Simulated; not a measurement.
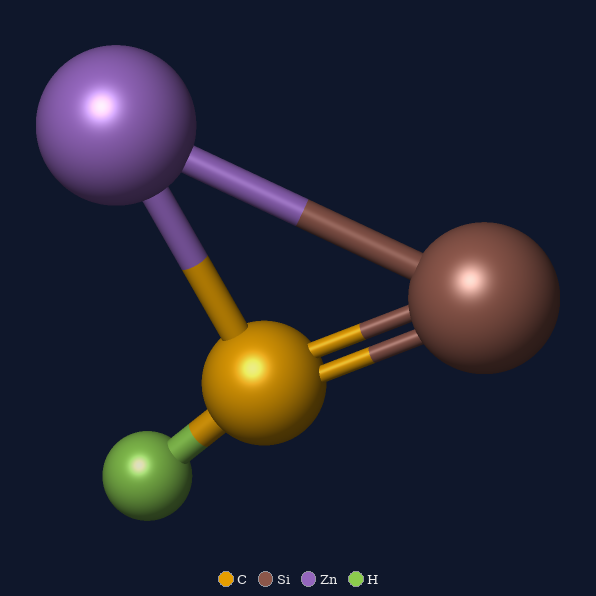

The species is neutral and a spin doublet. Computed geometry: PBE0-D4/def2-TZVP optimisation. No frequency run is at hand to confirm it as a minimum. Method: UHF-CCSD(T), frozen core with 3s3p of Cu, Zn/def2-TZVPP.

Q: Give the ⟨S²⟩ of the determinant at this level.

A: 0.847.

Q: What is the T1 diagnostic?

A: 0.031.

Run time: the run behind this (4 atoms in its input) needed 78 s of wall time on 2 threads of Arm Neoverse V2. The host was shared with other jobs. The program was a development build.
